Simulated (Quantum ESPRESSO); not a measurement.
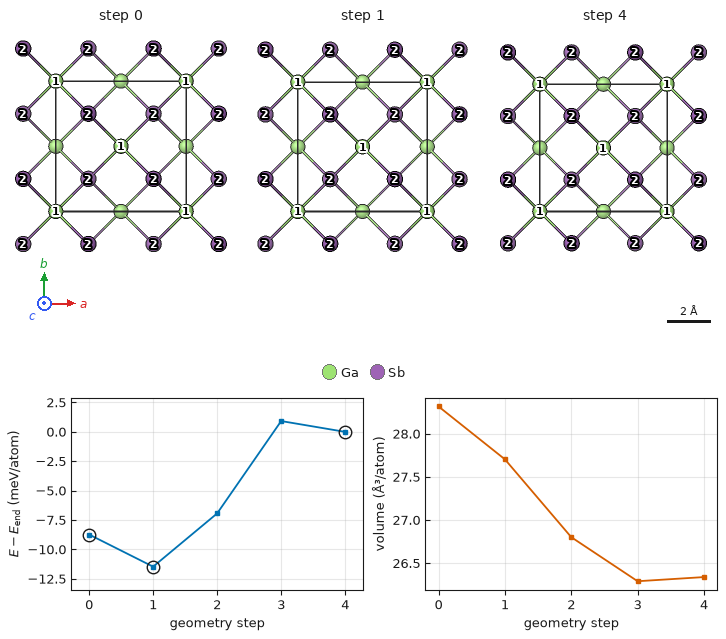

Frames of a relaxation of solid GaSb (a generated structure, set up in F-43m), marked on the history of the run. The picture is a ball-and-stick view of the conventional cell (4 times the calculation's cell), seen along the c axis. Lengths and directions refer to the drawn axes.

The run lets cell and atoms move.

Level of theory: Kohn-Sham DFT of a periodic cell, LDA, PseudoDojo 0.4.1 SR LDA standard (Quantum ESPRESSO).

The input:
```
&CONTROL
  calculation = 'vc-relax'
  prefix = 'pwscf'
  outdir = './tmp'
  pseudo_dir = './pseudo'
  tprnfor = .true.
  tstress = .true.
  disk_io = 'low'
  nstep = 40
  forc_conv_thr = 0.0004
  etot_conv_thr = 1d-05
/
&SYSTEM
  ibrav = 0
  nat = 2
  ntyp = 2
  ecutwfc = 84
  nbnd = 21
  occupations = 'smearing'
  smearing = 'gaussian'
  degauss = 0.00367493
/
&ELECTRONS
  conv_thr = 4d-10
  electron_maxstep = 120
  mixing_beta = 0.5
/
&IONS
  ion_dynamics = 'bfgs'
/
&CELL
  cell_dynamics = 'bfgs'
  press = 30
  press_conv_thr = 0.3
/
ATOMIC_SPECIES
Ga    69.7230 Ga.upf
Sb   121.7600 Sb.upf
CELL_PARAMETERS angstrom
   0.0000000000    3.0480000000    3.0480000000
   3.0480000000    0.0000000000    3.0480000000
   3.0480000000    3.0480000000    0.0000000000
ATOMIC_POSITIONS crystal
Ga     0.0000000000    0.0000000000    0.0000000000
Sb     0.2500000000    0.2500000000    0.2500000000
K_POINTS automatic
10 10 10 0 0 0
```

Command:
```bash
OMP_NUM_THREADS=1 pw.x -in pw.in > pw.out
```

Question: What happens along the run?

Answer: After 4 geometry steps the energy has risen by 8.7 meV per atom. With the target pressure of 3 GPa, the enthalpy E + pV changes by −28.3 meV per atom. All forces vanish by symmetry, so only the cell relaxes. The pressure goes from −1.27 to 3.00 GPa. The atoms keep their places relative to the cell (all moves are under 0.005 Å). The drawn cell changes as follows: a = b = c 6.096 → 5.951 Å (−2.4 %); the volume changes by −7.0 %. Among the contacts that change: Ga1–Sb2 2.640 → 2.577 Å. The space group stays F-43m (No. 216). Cost: 11 min on 1 thread of AMD EPYC 7571 (shared host), peak memory 0.14 GiB. From step 0 to 1: volume −2.2 %, energy −2.7 meV per atom. From step 1 to 4: volume −4.9 %, energy +11.5 meV per atom.

```
step  E − E(0), meV/atom  pressure, GPa  volume, Å³/atom
   0                0.00          -1.27           28.317
   1               -2.73          -0.14           27.704
   2                1.79           1.83           26.802
   3                9.65           3.12           26.291
   4                8.73           3.00           26.339
```

Quantum ESPRESSO was version 7.5.
